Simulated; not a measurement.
# O_N (0) in a 54-atom cell of GaN (F-43m), part 2 of 2

Wanted: the geometry of O_N at charge 0 in GaN (F-43m), and the states that it brings. We take a cell of 54 host atoms with 1 N taken out and 1 O put in.

Plane-wave PAW DFT, r2SCAN; relaxation and single points of a defect supercell.

So far: Set-up; Geometry, r2SCAN.

## (2) Geometry, r2SCAN (continued)

Level of this step: plane-wave PAW DFT, r2SCAN; relaxation of all atoms of a defect supercell; PAW set soft_1.

The steps of the relaxation:

```tsv
step	energy less that of the first step (eV)	largest force component (eV/Å)
1	0.0000	1.9516
2	-1.0554	1.0364
3	-1.4049	0.0333
4	-1.4049	0.0324
5	-1.4054	0.0030
```

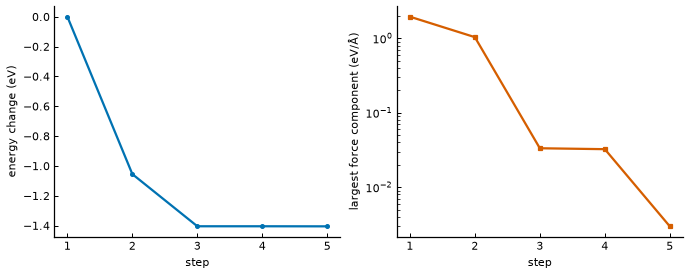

Energy and largest force along the relaxation.

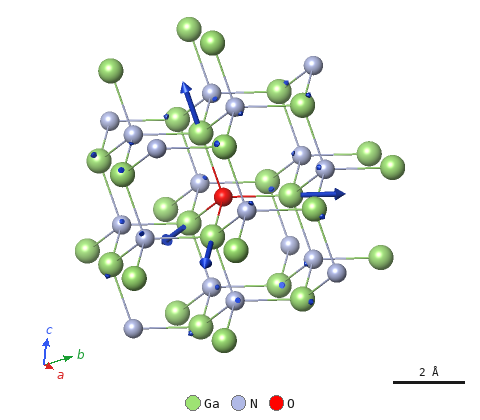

Displacements in the relaxation from the typed sites near the centre, exaggerated, the mean shift taken out; the longest in the cell stands for 0.06 Å.

The atoms that moved most (Å, from the sites as typed, ahead of the random displacement, the mean shift of all atoms taken out):

```tsv
atom	dx	dy	dz	length
Ga45	-0.037	0.038	0.038	0.065
Ga29	0.037	0.037	-0.037	0.064
Ga33	0.037	-0.037	0.038	0.064
Ga27	-0.037	-0.036	-0.037	0.063
Ga47	-0.001	0.007	-0.001	0.007
Ga51	-0.001	-0.001	0.007	0.007
Ga35	0.007	-0.001	-0.001	0.007
Ga31	0.001	-0.007	-0.002	0.007
```

The largest force component ends at 0.0030 eV/Å, within the tolerance of 0.02 eV/Å. The energy fell by 1.41 eV, counted from the randomly displaced start.

Neighbours of O28 at the end:

```tsv
atom	distance (Å)
Ga45	2.011
Ga29	2.011
Ga33	2.011
Ga27	2.014
N46	3.176
N30	3.176
N34	3.177
N40	3.179
N44	3.179
N32	3.179
N24	3.179
N12	3.179
N16	3.179
N22	3.181
N26	3.181
N10	3.181
```

## (3) Single point

This run also reports how far each state near the gap is spread, and the spin density at the nuclei.

File q0_M1.point/input.yaml:

```yaml
crystal:
  checkpoint: "../q0_M1.relax.run"
  host: checkpoint
basis:
  ecutwfc: 500
  xc_grid: 2
hamiltonian:
  xc: r2scan
  pseudopotentials: { kind: paw, paw: { folder: soft_1 } }
kpoints:
  mp_grid: { grid: [2, 2, 2], shift: [0.5, 0.5, 0.5] }
magnetization:
  spin_polarized: true
  initial_magnetization: 1
  spin_locking: { lock_magnetization: hard }
scf:
  occupations: { method: fixed }
  max_iter: 80
output:
  forces: true
  eigenvalues: true
  charged_corrections:
    epsilon: 6.0
    static_epsilon: 10.56
    defect_position: [0.416667, 0.416667, 0.416667]
  eigenstates: { localisation: true }
  populations: true
  efg: {}
checkpoint:
  read: "../q0_M1.relax.run"
  write: "../q0_M1.point.run"
  compress: false
  write_wavefunctions: false
  write_every: 100000
```

Run with:

```sh
> dft run input.yaml --threads 4 --pin off --max-ram 15073MiB --backend cpu --events-out ev --progress --plain --runs-dir out
```

Numbers of over 12 decimals in the logs are rounded to 6 here.

What it wrote:

```text
[...]
crystal.checkpoint: the structure is that of <dir>, a `relax` run, at its step 5: its result, under r2scan at a charge of 0 e; 54 atoms read, 0 with a starting moment; crystal.structure_sha256 for this input is
[...]
Crystal: 54 atoms, lattice volume = 614.353 Å³
Basis set: ecut = 500 eV, 15593 PW (Γ), exchange–correlation on 144×144×144 points (8 copies of the dense FFT grid, shifted against one another)
Bands: 298, of which v1, the nominal top of the filled ones, is band 244 counted from 1 (243 counted from 0)
Symmetry: 1 space group operations
[...]
k-points: 4 of 8 (time reversal used)
[...]
Stability of the state it starts from, as read at its close in the collinear treatment: not read, because the mixer in use, unlike msr1, does not test its closes by its own steps (another_mixer); its run was given moments
Starting moments: Σ|m| = 1 μB on 54 of 54 sites; this step starts from the density that it was given
[...]
SCF iter   1: F=—  HF=-112943.724243 eV  |F-HF|=—  |Δ(HF+E_count)|=         —  Δρ=7.13e-7 (↑7.04e-7 ↓7.13e-7)  dr2=7.06e-9  dr2_τ=4.26e-11  dr2_m=2.00e-12  M=1.000 μB ∫|m|=1.091 μB  β_m=1.20  ethr=9.27e-12  ⟨swp⟩=3.0  Hψ=5882  notcnv=0
[...]
SCF iter   2: F=-112943.724243 eV  HF=-112943.724243 eV  |F-HF|=1.23e-8  |Δ(HF+E_count)|=   1.25e-8  Δρ=5.77e-7 (↑5.77e-7 ↓5.74e-7)  dr2=4.71e-9  dr2_τ=2.53e-11  dr2_m=2.12e-13  M=1.000 μB ∫|m|=1.091 μB  ethr=1.45e-12  ⟨swp⟩=2.0  Hψ=4364  notcnv=0
SCF 1 converged in 2 iterations: F = -112943.724243 eV  dr2 = 4.71e-9
[...]
this state was not tested for a lower state beside it, because the mixer in use, unlike msr1, does not test its closes by its own steps (another_mixer; see scf.mixing.algorithm and scf.lower_state_search)
SCF converged after 2 iterations
Magnetization: 1.0000 μB (244.0000 up, 243.0000 down)
Absolute magnetization: 1.0541 μB (∫|ρ↑−ρ↓|, with the PAW one-centre terms)
[...]
Per-site moments (μB) at R_I (Å): [(0.00121503, 0.802724), (0.011698, 0.803031), (0.00327887, 0.802912), [... 51 left out ...]
Free energy (F): -112943.724243 eV
[...]
Internal energy: -112943.724243 eV  (E = F + TS)
E sigma→0 (E₀):  -112943.724243 eV
Fermi energy:    12.538304 (↑ 12.964229, ↓ 9.350416) eV
[...]
--- Forces (eV/Å), atoms counted from 1 ---
  atom   1  Ga     0.00012196     0.00049693     0.00059125
  atom   2  N     -0.00048899     0.00002764    -0.00078222
  [... 9 atoms left out ...]
  atom  12  N     -0.00011325    -0.00129919     0.00040194
  [... 11 atoms left out ...]
  atom  24  N     -0.00098361     0.00026038     0.00041184
  [... 2 atoms left out ...]
  atom  27  Ga    -0.00084684    -0.00227766    -0.00204342
  atom  28  O     -0.00087216    -0.00256345    -0.00198465
  atom  29  Ga     0.00142756     0.00078438    -0.00069301
  atom  30  N      0.00058179     0.00015677     0.00068420
  [... 2 atoms left out ...]
  atom  33  Ga     0.00158202    -0.00176740    -0.00076538
  atom  34  N     -0.00105742     0.00011989    -0.00078490
  [... 10 atoms left out ...]
  atom  45  Ga    -0.00048721     0.00054003    -0.00081586
  atom  46  N     -0.00011320    -0.00074726    -0.00008427
  [... 8 atoms left out ...]
  max |Σ_I F_I| component: 4.18e-3 eV/Å
--- PAW observables at the nuclei: V_zz in 10²¹ V/m², potentials from the cell's mean, atoms counted from 1 ---
  [... 22 lines on atoms farther from the defect left out ...]
  atom  12  N  V_zz =    +0.369990   η = 0.4369   by run symmetry: allowed
            electrostatic potential = -517.891810 V   contact ρ = 1412.726648 e/Å³   contact ρ_s (e/Å³): all electrons +0.639288, valence +0.638963
  [... 22 lines on atoms farther from the defect left out ...]
  atom  24  N  V_zz =    +0.369849   η = 0.4319   by run symmetry: allowed
[...]
atom  27  Ga V_zz =   +10.169045   η = 0.0008   by run symmetry: allowed
[...]
atom  28  O  V_zz =    +0.036586   η = 0.0825   by run symmetry: allowed
[...]
atom  29  Ga V_zz =   +10.215514   η = 0.0066   by run symmetry: allowed
[...]
atom  30  N  V_zz =    +0.511651   η = 0.2987   by run symmetry: allowed
[...]
atom  33  Ga V_zz =   +10.214687   η = 0.0056   by run symmetry: allowed
[...]
atom  34  N  V_zz =    +0.511783   η = 0.3001   by run symmetry: allowed
[...]
atom  45  Ga V_zz =   +10.218893   η = 0.0060   by run symmetry: allowed
[...]
atom  46  N  V_zz =    +0.511260   η = 0.3015   by run symmetry: allowed
[...]
--- Band table (eV; the first three rows and the last of 8) ---
[...]
[... further k-points left out ...]
--- Löwdin populations: 54 sites ---
  site symbol       q [e]    m [muB]
     0     Ga     12.1713     0.0085
     1      N      5.8066     0.0127
  [... 9 atoms left out ...]
    11      N      5.8067     0.0264
  [... 11 atoms left out ...]
    23      N      5.8067     0.0264
  [... 2 atoms left out ...]
    26     Ga     12.1481     0.0549
    27      O      6.6747     0.0439
    28     Ga     12.1464     0.0509
    29      N      5.8067     0.0255
  [... 2 atoms left out ...]
    32     Ga     12.1465     0.0509
    33      N      5.8067     0.0255
  [... 10 atoms left out ...]
    44     Ga     12.1464     0.0508
    45      N      5.8067     0.0255
  [... 8 atoms left out ...]
  spilling = 0.001662 (of n_electrons = 487.000000)
```

Elapsed: 93 s, on 4 threads of Intel Xeon Platinum 8375C at 2.90GHz (Ice Lake), shared host; peak memory 4.8 GiB; 5.6 min of CPU time.

From eigenstates.tsv, first k-point; energies on the run's zero. The participation number counts the atoms that a state is spread over, of 54; bands count from 0.

```tsv
spin	band	energy (eV)	occupation	participation	largest share on	share
down	237	8.643	1.00	30.6	N54	0.06
down	238	8.677	1.00	32.8	N12	0.04
down	239	8.892	1.00	35.0	N2	0.04
down	240	8.892	1.00	35.0	N2	0.04
down	241	9.350	1.00	32.6	N42	0.04
down	242	9.350	1.00	32.6	N6	0.04
down	243	12.112	0.00	49.6	O28	0.04
down	244	13.609	0.00	29.1	O28	0.09
down	245	13.993	0.00	51.3	Ga27	0.04
down	246	14.110	0.00	50.6	Ga3	0.03
down	247	14.110	0.00	50.6	Ga19	0.03
up	238	8.642	1.00	32.9	N12	0.04
up	239	8.858	1.00	35.0	N2	0.04
up	240	8.858	1.00	35.0	N2	0.04
up	241	9.317	1.00	32.4	N18	0.04
up	242	9.317	1.00	32.4	N18	0.04
up	243	12.010	1.00	47.2	O28	0.05
up	244	13.482	0.00	29.5	O28	0.09
up	245	13.933	0.00	50.7	Ga27	0.04
up	246	14.049	0.00	50.7	Ga45	0.03
up	247	14.049	0.00	50.7	Ga19	0.03
up	248	14.307	0.00	50.2	Ga53	0.04
```

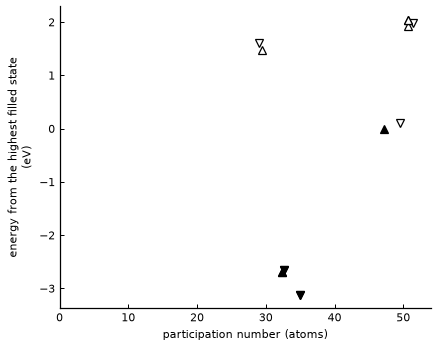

States next to the filling edge at the first k-point: energy against spread. Filled marks are occupied, open marks empty; triangles up and down are the spins.

Valence electrons by atom (Löwdin), nearest atoms first, with the excess over far atoms of the same element, which can also hold differences between inequivalent host sites (the log counts sites from 0):

```tsv
atom	distance from the centre (Å)	electrons	excess
O28	0.00	6.675	-
Ga29	2.01	12.146	-0.026
Ga45	2.01	12.146	-0.026
Ga33	2.01	12.146	-0.026
Ga27	2.01	12.148	-0.025
N30	3.17	5.807	-0.001
N24	3.18	5.807	-0.001
N12	3.18	5.807	-0.001
```

The atoms' spheres hold 0.55 of the 1 μB, none over 0.04 μB.

Contact couplings A = (2/3) μ0 ge μB gN μN ρs / (2S h), for each element's most abundant magnetic isotope:

```tsv
atom	isotope	distance from the centre (Å)	contact spin density (e/Å³)	A (MHz)
Ga27	69Ga	2.01	2.77	441.9
Ga33	69Ga	2.01	2.48	395.8
Ga29	69Ga	2.01	2.48	395.7
Ga45	69Ga	2.01	2.48	395.1
O28	17O	0.00	3.17	-284.7
Ga25	69Ga	4.90	1.08	172.9
Ga21	69Ga	4.90	1.08	172.8
Ga9	69Ga	4.90	1.08	172.8
Ga19	69Ga	4.90	0.878	140.0
Ga7	69Ga	4.90	0.878	140.0
```

## (4) Outcome

```yaml
charge: 0
total_moment: 1.00 μB, locked in the input
energy_gained_in_the_first_finished_relaxation_of_this_state_as_set_up: 1.41 eV, from the randomly displaced start
largest_displacement_from_the_ideal_sites: 0.06 Å
neighbours_of_o28: Ga 2.01, Ga 2.01, Ga 2.01, Ga 2.01, N 3.18, N 3.18, N 3.18, N 3.18, N 3.18, N 3.18, N 3.18, N 3.18, N 3.18, N 3.18 Å
move_of_o28_off_its_site: 0.00 Å
states_at_the_filling_edge: highest filled above lowest empty
```

In words: At charge 0 the cell relaxes by 1.41 eV from its start (a figure that depends in part on that start) in its first finished relaxation; after the last one (r2SCAN) atoms stand up to 0.06 Å from the ideal sites. The energy fell by 1.405 eV from the randomly displaced start; against the sites as typed, Ga45 ends farthest off, by 0.06 Å, once the mean shift is taken out. Under r2SCAN at a 2×2×2 shifted mesh, the highest filled level lies above the lowest empty one, over k-points or spin channels, which fixed occupations don't describe. Under r2SCAN the spin or a carrier reads as spread out; as far as it is, those hyperfine couplings shrink as the cell grows and aren't those of a centre alone. Keep in mind: r2SCAN makes the gap too small and tends to spread out bound carriers.

[Logs are printed without paths, hosts, clocks, repeated set-up lines and the standing remarks that a program may print on its own settings, such as how far it seeks lower states.]

[Hosts, paths, dates, database ids (printed as entryN), source tags and the programs' standing remarks are cut or masked in the printed files.]

[A defect's name tells the site on which it was built; relaxed atoms can leave that site.]

[For some hosts the program warned that the k-mesh of the response run may be too coarse for force constants and the static dielectric constant; such warnings are not shown here.]
